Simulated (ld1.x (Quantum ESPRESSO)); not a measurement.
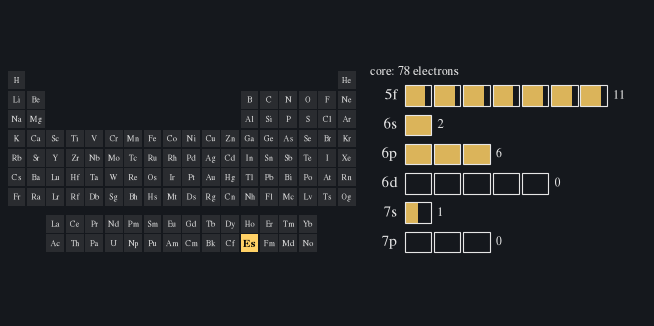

Left, the place of einsteinium in the periodic table; right, the valence shells of the reference configuration: a box for each of the 2l + 1 orbitals, shaded by the share of the shell that is filled, with the electron count at the right.

## Pseudopotential generation: Es (part 1 of 3)

- system: einsteinium (Es, Z = 99), core [Xe] 4f14 5d10, reference valence 5f11 6s2 6p6 6d0 7s1 7p0 (an ion of charge +1), valence charge 21.
- method: PAW potential, LDA (PZ), fully relativistic, made with ld1.x (Quantum ESPRESSO) 7.5

## Input file
```
 &input
   title='Es', zed=99., rel=2, dft='PZ', iswitch=3,
   config='[Rn] 5f11 6d0 7s1 7p0', rel_dist='average',
   nld=7, rlderiv=3.75, eminld=-7.0, emaxld=5.0, deld=0.02
 /
 &inputp
   pseudotype=3, lpaw=.true., tm=.true., lloc=-1, rcloc=1.45,
   nlcc=.true.,
   which_augfun='BESSEL', rmatch_augfun=1.00,
   file_pseudopw='Es.UPF', file_wfcaegen='ae.wfc', file_wfcncgen='nc.wfc', file_beta='beta', file_chi='chi', file_wfcusgen='us.wfc'
 /
8
6S  1  0   2.00   0.00  2.45  2.60  0.0
7S  2  0   1.00   0.00  2.45  2.60  0.0
6P  2  1   6.00   0.00  3.10  3.45  0.0
7P  3  1   0.00   0.00  3.10  3.45  0.0
6D  3  2   0.00   0.00  2.80  3.40  0.0
6D  3  2   0.00   0.15  2.80  3.40  0.0
5F  4  3  11.00   0.00  1.00  1.15  0.0
5F  4  3   0.00  -0.45  1.00  1.15  0.0
 &test
   configts(1)='5f11 6s2 6p6 6d0 7s1 7p0'
 /
```

## Input of the test run
```
 &input
   title='Es', zed=99., rel=2, dft='PZ', iswitch=2,
   config='[Rn] 5f11 6d0 7s1 7p0', rel_dist='average'
 /
 &test
   file_pseudo='Es.UPF', nconf=8,
   configts(1)='5f11 6s2 6p6 6d0 7s1 7p0',
   configts(2)='5f11 6s2 6p6 6d0 7s2 7p0',
   configts(3)='5f11 6s2 6p6 6d0 7s0 7p0',
   configts(4)='5f10 6s2 6p6 6d0 7s0 7p0',
   configts(5)='5f9 6s2 6p6 6d0 7s0 7p0',
   configts(6)='5f12 6s2 6p6 6d0 7s0 7p0',
   configts(7)='5f11 6s2 6p6 6d1 7s1 7p0',
   configts(8)='5f10 6s2 6p6 6d1 7s1 7p0'
 /
```

Run as:
```bash
ld1.x < Es.in > Es.out
```

## Output
```
     Program LD1 v.7.5
     --------------------------- All-electron run ----------------------------

     Es
     dirac relativistic calculation

     atomic number is 99.00
     dft =PZ   lsd =0 sic =0 latt =0  beta=0.20 tr2=1.0E-14
     Exchange-correlation= PZ
                           (   1   1   0   0   0   0   0)
     mesh =1297 r(mesh) =  99.97100 a.u. xmin = -7.00 dx = 0.01250
     1 Ry =  13.60569312 eV, c = 137.03599908

     n l j   nl                  e(Ry)          e(Ha)          e(eV)
     Spin orbit split results
     1 0 0.5 1S 1( 2.00)    -10207.3669     -5103.6834   -138878.3011
     2 0 0.5 2S 1( 2.00)     -1961.8430      -980.9215    -26692.2332
     2 1 0.5 2P 1( 2.00)     -1895.5111      -947.7555    -25789.7421
     2 1 1.5 2P 1( 4.00)     -1487.4529      -743.7265    -20237.8278
     3 0 0.5 3S 1( 2.00)      -506.7613      -253.3807     -6894.8394
     3 1 0.5 3P 1( 2.00)      -476.7392      -238.3696     -6486.3668
     3 1 1.5 3P 1( 4.00)      -380.9066      -190.4533     -5182.4978
     4 0 0.5 4S 1( 2.00)      -134.6796       -67.3398     -1832.4090
     4 1 0.5 4P 1( 2.00)      -120.9049       -60.4524     -1644.9946
     4 1 1.5 4P 1( 4.00)       -94.9895       -47.4948     -1292.3983
     3 2 1.5 3D 1( 4.00)      -335.0104      -167.5052     -4558.0482
     3 2 2.5 3D 1( 6.00)      -316.4749      -158.2374     -4305.8603
     5 0 0.5 5S 1( 2.00)       -31.1910       -15.5955      -424.3747
     5 1 0.5 5P 1( 2.00)       -25.5527       -12.7764      -347.6627
     5 1 1.5 5P 1( 4.00)       -18.8591        -9.4296      -256.5917
     4 2 1.5 4D 1( 4.00)       -73.5944       -36.7972     -1001.3030
     4 2 2.5 4D 1( 6.00)       -68.9760       -34.4880      -938.4665
     6 0 0.5 6S 1( 2.00)        -4.7716        -2.3858       -64.9215
     5 2 1.5 5D 1( 4.00)       -10.7075        -5.3538      -145.6830
     5 2 2.5 5D 1( 6.00)        -9.7178        -4.8589      -132.2178
     4 3 2.5 4F 1( 6.00)       -40.7545       -20.3772      -554.4926
     4 3 3.5 4F 1( 8.00)       -39.4797       -19.7398      -537.1487
     6 1 0.5 6P 1( 2.00)        -3.1125        -1.5563       -42.3480
     6 1 1.5 6P 1( 4.00)        -2.0932        -1.0466       -28.4790
     5 3 2.5 5F 1( 4.71)        -0.9076        -0.4538       -12.3483
     5 3 3.5 5F 1( 6.29)        -0.7760        -0.3880       -10.5580
     6 2 1.5 6D 1( 0.00)        -0.5185        -0.2592        -7.0542
     6 2 2.5 6D 1( 0.00)        -0.4732        -0.2366        -6.4383
     7 0 0.5 7S 1( 1.00)        -0.7197        -0.3599        -9.7923
     7 1 0.5 7P 1( 0.00)        -0.4540        -0.2270        -6.1774
     7 1 1.5 7P 1( 0.00)        -0.3674        -0.1837        -4.9986
     Averaged results
     1 0     1S 1( 2.00)    -10207.3669     -5103.6834   -138878.3011
     2 0     2S 1( 2.00)     -1961.8430      -980.9215    -26692.2332
     2 1     2P 1( 6.00)     -1623.4723      -811.7361    -22088.4659
     3 0     3S 1( 2.00)      -506.7613      -253.3807     -6894.8394
     3 1     3P 1( 6.00)      -412.8508      -206.4254     -5617.1208
     4 0     4S 1( 2.00)      -134.6796       -67.3398     -1832.4090
     4 1     4P 1( 6.00)      -103.6280       -51.8140     -1409.9304
     3 2     3D 1(10.00)      -323.8891      -161.9445     -4406.7354
     5 0     5S 1( 2.00)       -31.1910       -15.5955      -424.3747
     5 1     5P 1( 6.00)       -21.0903       -10.5452      -286.9487
     4 2     4D 1(10.00)       -70.8234       -35.4117      -963.6011
     6 0     6S 1( 2.00)        -4.7716        -2.3858       -64.9215
     5 2     5D 1(10.00)       -10.1137        -5.0568      -137.6039
     4 3     4F 1(14.00)       -40.0260       -20.0130      -544.5818
     6 1     6P 1( 6.00)        -2.4330        -1.2165       -33.1020
     5 3     5F 1(11.00)        -0.8324        -0.4162       -11.3253
     6 2     6D 1( 0.00)        -0.4913        -0.2457        -6.6847
     7 0     7S 1( 1.00)        -0.7197        -0.3599        -9.7923
     7 1     7P 1( 0.00)        -0.3963        -0.1981        -5.3915

     final scf error:  5.6E-15 reached in  41 iterations

     Etot =  -67980.353644 Ry,  -33990.176822 Ha, -924919.830066 eV

     Ekin =   87459.152442 Ry,   43729.576221 Ha, 1189942.388922 eV
     Encl = -179410.396054 Ry,  -89705.198027 Ha,-2441002.791782 eV
     Eh   =   25038.299674 Ry,   12519.149837 Ha,  340663.421685 eV
     Exc  =   -1067.409706 Ry,    -533.704853 Ha,  -14522.848892 eV

     normalization and overlap integrals

     s(1S/1S) =  1.000000  <r> =   0.0122  <r2> =    0.0002  r(max) =   0.0070
     s(2S/2S) =  1.000000  <r> =   0.0502  <r2> =    0.0031  r(max) =   0.0431
     s(2P/2P) =  1.000000  <r> =   0.0402  <r2> =    0.0021  r(max) =   0.0307
     s(2P/2P) =  1.000000  <r> =   0.0515  <r2> =    0.0032  r(max) =   0.0400
     s(3S/3S) =  1.000000  <r> =   0.1314  <r2> =    0.0199  r(max) =   0.1231
     s(3P/3P) =  1.000000  <r> =   0.1229  <r2> =    0.0178  r(max) =   0.1127
     s(3P/3P) =  1.000000  <r> =   0.1430  <r2> =    0.0238  r(max) =   0.1326
     s(4S/4S) =  1.000000  <r> =   0.2837  <r2> =    0.0911  r(max) =   0.2705
     s(4P/4P) =  1.000000  <r> =   0.2809  <r2> =    0.0900  r(max) =   0.2671
     s(4P/4P) =  1.000000  <r> =   0.3196  <r2> =    0.1160  r(max) =   0.3027
     s(3D/3D) =  1.000000  <r> =   0.1228  <r2> =    0.0177  r(max) =   0.1020
     s(3D/3D) =  1.000000  <r> =   0.1285  <r2> =    0.0193  r(max) =   0.1059
     s(5S/5S) =  1.000000  <r> =   0.5775  <r2> =    0.3733  r(max) =   0.5515
     s(5P/5P) =  1.000000  <r> =   0.5957  <r2> =    0.3989  r(max) =   0.5655
     s(5P/5P) =  1.000000  <r> =   0.6775  <r2> =    0.5155  r(max) =   0.6407
     s(4D/4D) =  1.000000  <r> =   0.3134  <r2> =    0.1132  r(max) =   0.2915
     s(4D/4D) =  1.000000  <r> =   0.3245  <r2> =    0.1211  r(max) =   0.3027
     s(6S/6S) =  1.000000  <r> =   1.2781  <r2> =    1.8282  r(max) =   1.1675
     s(5D/5D) =  1.000000  <r> =   0.7426  <r2> =    0.6267  r(max) =   0.6821
     s(5D/5D) =  1.000000  <r> =   0.7708  <r2> =    0.6753  r(max) =   0.6993
     s(4F/4F) =  1.000000  <r> =   0.3077  <r2> =    0.1101  r(max) =   0.2509
     s(4F/4F) =  1.000000  <r> =   0.3130  <r2> =    0.1138  r(max) =   0.2573
     s(6P/6P) =  1.000000  <r> =   1.4290  <r2> =    2.3034  r(max) =   1.2584
     s(6P/6P) =  1.000000  <r> =   1.7138  <r2> =    3.3240  r(max) =   1.4805
     s(5F/5F) =  1.000000  <r> =   1.1351  <r2> =    1.6068  r(max) =   0.8436
     s(5F/5F) =  1.000000  <r> =   1.1830  <r2> =    1.7648  r(max) =   0.8542
     s(6D/6D) =  1.000000  <r> =   2.8795  <r2> =    9.8444  r(max) =   2.1541
     s(6D/6D) =  1.000000  <r> =   3.0809  <r2> =   11.2572  r(max) =   2.3219
     s(7S/7S) =  1.000000  <r> =   3.4929  <r2> =   13.6918  r(max) =   3.0568
     s(7P/7P) =  1.000000  <r> =   4.3343  <r2> =   21.1525  r(max) =   3.7336
     s(7P/7P) =  1.000000  <r> =   5.0414  <r2> =   28.5326  r(max) =   4.4477

     ------------------------ End of All-electron run ------------------------

     --------------------- Generating PAW atomic setup --------------------

      Generating local potential from pseudized AE potential:
      Matching radius rcloc =   1.4500

      Local pseudo, rcloc= 1.462 Estimated cut-off energy=    11.66 Ry

      Computing core charge for nlcc:

       r > 0.83 : true rho core
       r < 0.83 : rho core = a sin(br)/r    a=  52.37  b=   3.09

      Integrated core pseudo-charge :  19.76

     Fully relativistic calculation: |psi|^2

     Wfc 6S LC norm =  0.99960936 SC norm =  0.00039064 missing  0.00000000
     Speed at rcutus      0.272 a.u.,  v/c =  0.001982,  (v/c)^2 = -0.00000393

     Wfc 7S LC norm =  0.99995207 SC norm =  0.00004651 missing  0.00000142
     Speed at rcutus      0.565 a.u.,  v/c =  0.004123,  (v/c)^2 =  0.00001700

     Wfc 6P LC norm =  0.99969048 SC norm =  0.00030951 missing  0.00000000
     Speed at rcutus      0.110 a.u.,  v/c =  0.000800,  (v/c)^2 = -0.00000064

     Wfc 6P LC norm =  0.99978768 SC norm =  0.00021226 missing  0.00000006
     Speed at rcutus      0.175 a.u.,  v/c =  0.001279,  (v/c)^2 = -0.00000164

     Wfc 7P LC norm =  0.99996967 SC norm =  0.00003014 missing  0.00000018
     Speed at rcutus      0.414 a.u.,  v/c =  0.003021,  (v/c)^2 =  0.00000913

     Wfc 7P LC norm =  0.99997629 SC norm =  0.00002103 missing  0.00000268
     Speed at rcutus      0.356 a.u.,  v/c =  0.002600,  (v/c)^2 =  0.00000676

     Wfc 6D LC norm =  0.99993039 SC norm =  0.00006959 missing  0.00000003
     Speed at rcutus      0.350 a.u.,  v/c =  0.002551,  (v/c)^2 =  0.00000651

     Wfc 6D LC norm =  0.99994064 SC norm =  0.00005710 missing  0.00000226
     Speed at rcutus      0.379 a.u.,  v/c =  0.002764,  (v/c)^2 =  0.00000764

     Wfc 5F LC norm =  0.99950921 SC norm =  0.00049079 missing  0.00000000
     Speed at rcutus      2.760 a.u.,  v/c =  0.020141,  (v/c)^2 =  0.00040565

     Wfc 5F LC norm =  0.99953844 SC norm =  0.00046150 missing  0.00000007
     Speed at rcutus      2.778 a.u.,  v/c =  0.020273,  (v/c)^2 =  0.00041100
      Wfc-us  6S rcutus= 2.598  Estimated cut-off energy=     8.74 Ry
      Wfc-us  7S rcutus= 2.598  Estimated cut-off energy=    17.75 Ry
      Wfc-us  6P rcutus= 3.421  Estimated cut-off energy=     7.90 Ry
      Wfc-us  6P rcutus= 3.421  Estimated cut-off energy=     7.62 Ry
      Wfc-us  7P rcutus= 3.421  Estimated cut-off energy=     6.24 Ry
      Wfc-us  7P rcutus= 3.421  Estimated cut-off energy=    14.34 Ry
      Wfc-us  6D rcutus= 3.421  Estimated cut-off energy=     9.89 Ry
      Wfc-us  6D rcutus= 3.421  Estimated cut-off energy=     9.82 Ry
      Wfc-us  6D rcutus= 3.421  Estimated cut-off energy=    16.34 Ry
      Wfc-us  6D rcutus= 3.421  Estimated cut-off energy=    15.09 Ry
      Wfc-us  5F rcutus= 1.139  Estimated cut-off energy=   120.58 Ry
      Wfc-us  5F rcutus= 1.139  Estimated cut-off energy=   120.29 Ry
      Wfc-us  5F rcutus= 1.139  Estimated cut-off energy=   122.09 Ry
      Wfc-us  5F rcutus= 1.139  Estimated cut-off energy=   121.30 Ry

     Required augmentation: BESSEL   radius:    1.000000
     Suggested rho cutoff for augmentation: 153.10 Ry

     Estimated PAW energy =-1312.216593 Ryd

     The PAW screened D coefficients
     4.61223     9.34313     0.00000     0.00000     0.00000     0.00000
     0.00000     0.00000     0.00000     0.00000     0.00000     0.00000
     0.00000     0.00000
     9.34313    11.13764     0.00000     0.00000     0.00000     0.00000
     0.00000     0.00000     0.00000     0.00000     0.00000     0.00000
     0.00000     0.00000
     0.00000     0.00000    -2.52339     0.00000    -0.48067     0.00000
     0.00000     0.00000     0.00000     0.00000     0.00000     0.00000
     0.00000     0.00000
     0.00000     0.00000     0.00000    -0.74172     0.00000     2.05351
     0.00000     0.00000     0.00000     0.00000     0.00000     0.00000
     0.00000     0.00000
     0.00000     0.00000    -0.48067     0.00000     0.29230     0.00000
     0.00000     0.00000     0.00000     0.00000     0.00000     0.00000
     0.00000     0.00000
     0.00000     0.00000     0.00000     2.05351     0.00000     3.93641
     0.00000     0.00000     0.00000     0.00000     0.00000     0.00000
     0.00000     0.00000
     0.00000     0.00000     0.00000     0.00000     0.00000     0.00000
     0.02638     0.00000     0.20210     0.00000     0.00000     0.00000
     0.00000     0.00000
     0.00000     0.00000     0.00000     0.00000     0.00000     0.00000
     0.00000     0.07739     0.00000     0.15513     0.00000     0.00000
     0.00000     0.00000
     0.00000     0.00000     0.00000     0.00000     0.00000     0.00000
     0.20210     0.00000     0.25957     0.00000     0.00000     0.00000
     0.00000     0.00000
     0.00000     0.00000     0.00000     0.00000     0.00000     0.00000
     0.00000     0.15513     0.00000     0.18540     0.00000     0.00000
     0.00000     0.00000
     0.00000     0.00000     0.00000     0.00000     0.00000     0.00000
     0.00000     0.00000     0.00000     0.00000    -3.94395     0.00000
    -2.56361     0.00000
     0.00000     0.00000     0.00000     0.00000     0.00000     0.00000
     0.00000     0.00000     0.00000     0.00000     0.00000    -3.63130
     0.00000    -2.41750
     0.00000     0.00000     0.00000     0.00000     0.00000     0.00000
     0.00000     0.00000     0.00000     0.00000    -2.56361     0.00000
    -1.66586     0.00000
     0.00000     0.00000     0.00000     0.00000     0.00000     0.00000
     0.00000     0.00000     0.00000     0.00000     0.00000    -2.41750
     0.00000    -1.60916

     The PAW descreened D coefficients (US)
    13.21390    -5.57924     0.00000     0.00000     0.00000     0.00000
     0.00000     0.00000     0.00000     0.00000     0.00000     0.00000
     0.00000     0.00000
    -5.57924    -8.21394     0.00000     0.00000     0.00000     0.00000
     0.00000     0.00000     0.00000     0.00000     0.00000     0.00000
     0.00000     0.00000
     0.00000     0.00000    30.65073     0.00000     7.37616     0.00000
     0.00000     0.00000     0.00000     0.00000     0.00000     0.00000
     0.00000     0.00000
     0.00000     0.00000     0.00000    22.32015     0.00000    -9.84697
     0.00000     0.00000     0.00000     0.00000     0.00000     0.00000
     0.00000     0.00000
     0.00000     0.00000     7.37616     0.00000    -1.17626     0.00000
     0.00000     0.00000     0.00000     0.00000     0.00000     0.00000
     0.00000     0.00000
     0.00000     0.00000     0.00000    -9.84697     0.00000   -21.50247
     0.00000     0.00000     0.00000     0.00000     0.00000     0.00000
     0.00000     0.00000
     0.00000     0.00000     0.00000     0.00000     0.00000     0.00000
     6.39942     0.00000     2.33541     0.00000     0.00000     0.00000
     0.00000     0.00000
     0.00000     0.00000     0.00000     0.00000     0.00000     0.00000
     0.00000     4.46096     0.00000     2.65234     0.00000     0.00000
     0.00000     0.00000
     0.00000     0.00000     0.00000     0.00000     0.00000     0.00000
     2.33541     0.00000    -0.59087     0.00000     0.00000     0.00000
     0.00000     0.00000
     0.00000     0.00000     0.00000     0.00000     0.00000     0.00000
     0.00000     2.65234     0.00000     1.33727     0.00000     0.00000
     0.00000     0.00000
     0.00000     0.00000     0.00000     0.00000     0.00000     0.00000
     0.00000     0.00000     0.00000     0.00000     1.69002     0.00000
     1.13108     0.00000
     0.00000     0.00000     0.00000     0.00000     0.00000     0.00000
     0.00000     0.00000     0.00000     0.00000     0.00000     1.44349
     0.00000     0.97875
     0.00000     0.00000     0.00000     0.00000     0.00000     0.00000
     0.00000     0.00000     0.00000     0.00000     1.13108     0.00000
     0.77545     0.00000
     0.00000     0.00000     0.00000     0.00000     0.00000     0.00000
     0.00000     0.00000     0.00000     0.00000     0.00000     0.97875
     0.00000     0.67026

     ------------------- End of pseudopotential generation -------------------
```

(Continued in part 2.) Outcome of the run: generated; ld1.x warns of wrong node counts.

The run behind this took 5.7 s (wall time) on one thread (processor not recorded).
